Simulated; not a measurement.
The system is W2C(OH)2 MXene bilayer, AB.

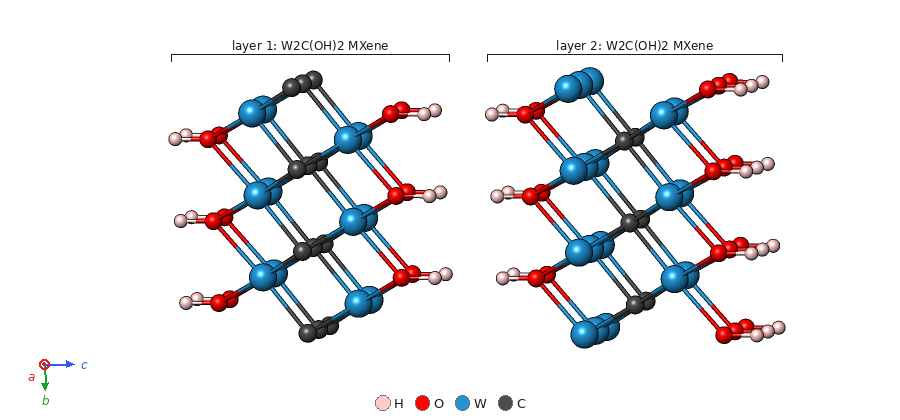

The structure (hydrogen pink, oxygen red, tungsten blue, carbon dark grey). 2×3×1 cells are drawn. Some periodic images of atoms are drawn too.

The cell holds 14 atoms: 4 H, 4 O, 4 W and 2 C. Cell: a = 2.890 Å, b = 2.890 Å, c = 35.302 Å, α = 90.0°, β = 90.0°, γ = 120.0°. Regions: layer 1: W2C(OH)2 MXene, 7 atoms (2 H, 2 O, 2 W and 1 C); layer 2: W2C(OH)2 MXene, 7 atoms (2 H, 2 O, 2 W and 1 C). Vacuum lies along c.

```xyz
14
Lattice="2.8896 0.0000 0.0000 -1.4448 2.5025 0.0000 0.0000 0.0000 35.3016" Properties=species:S:1:pos:R:3
H     0.0000    1.6683    9.0000
O     0.0000    1.6683    9.9844
W     1.4448    0.8342   11.4703
C     0.0000    0.0000   12.8172
W     0.0000    1.6683   14.1780
O     1.4448    0.8342   15.6310
H     1.4448    0.8342   16.6324
H     1.4448    0.8342   18.6693
O     1.4448    0.8342   19.6706
W     0.0000    0.0000   21.1236
C     0.0000    1.6683   22.4844
W     1.4448    0.8342   23.8313
O     0.0000    0.0000   25.3172
H     0.0000    0.0000   26.3016
```

Computed with an electronic-structure code: plane-wave DFT, PBE-D3(BJ), built-in PAW. Run with cutoff 420 eV, 18×18×1 k-mesh, Fermi-Dirac occupations, smearing width 0.05 eV, 2 layers, stack W2C(OH)2 MXene bilayer (AB). The main runs have no spin polarisation; a magnetic state could lie lower and would change these results. The field series itself is without spin-orbit coupling.

Question: Predict the electronic bands.

An even count of 92 valence electrons could fill 46 bands, but bands overlap in energy here, so the system is a metal. Of the bands kept, 6 cross the Fermi level on this path.

Electronic bands along the path, in eV, zero at the Fermi level:

| point | band 43 | band 44 | band 45 | band 46 | band 47 | band 48 | band 49 | band 50 |
| --- | --- | --- | --- | --- | --- | --- | --- | --- |
| Γ | -1.48 | -1.48 | -1.47 | -1.47 | -0.47 | -0.04 | -0.04 | 0.33 |
| M | -1.46 | -1.46 | 1.90 | 1.91 | 2.03 | 2.17 | 2.24 | 2.81 |
| K | -0.31 | -0.23 | -0.23 | -0.09 | 0.24 | 0.24 | 1.34 | 1.34 |
| Γ | -1.48 | -1.48 | -1.47 | -1.47 | -0.47 | -0.04 | -0.04 | 0.33 |

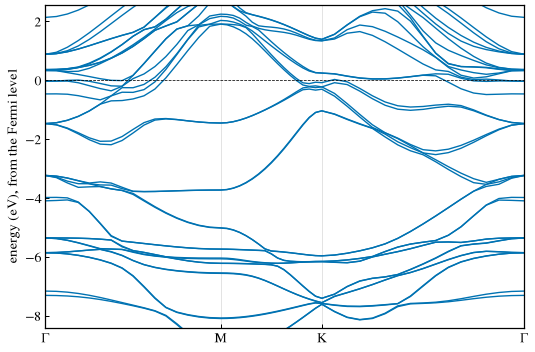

Electronic bands along the path.

Measured cost of this study's runs, whether or not they are used above (H2W2CO2, 14 atoms, cutoff 420 eV), all on 4 threads of Intel Xeon Platinum 8488C (Sapphire Rapids), shared host:

| run | level | k-mesh | runs | wall time |
| --- | --- | --- | --- | --- |
| cell relaxation | PBE-D3(BJ) | 12×12×1 | 1 | 2.5 min |
| SCF, bands and DOS | PBE-D3(BJ) | 18×18×1 | 2 | 58 to 73 s each |
| SCF and bands | PBE-D3(BJ) | 18×18×1 | 3 | 30 to 37 s each |
| SCF and bands | PBE, spin-orbit | 12×12×1 | 2 | 2.7 min each |
| SCF and bands (altered settings) | PBE-D3(BJ) | 18×18×1 | 1 | 28 s |

[Logs are printed without paths, hosts, clocks, repeated set-up lines and the standing remarks that a program may print on its own settings, such as how far it seeks lower states.]

[Hosts, paths, dates, database ids (printed as entryN), source tags and the programs' standing remarks are cut or masked in the printed files.]

[Maps of the electrostatic potential energy from the program leave out the sawtooth potential of an applied field or a dipole correction, so their vacuum need not be flat; planar profiles and work functions include it.]
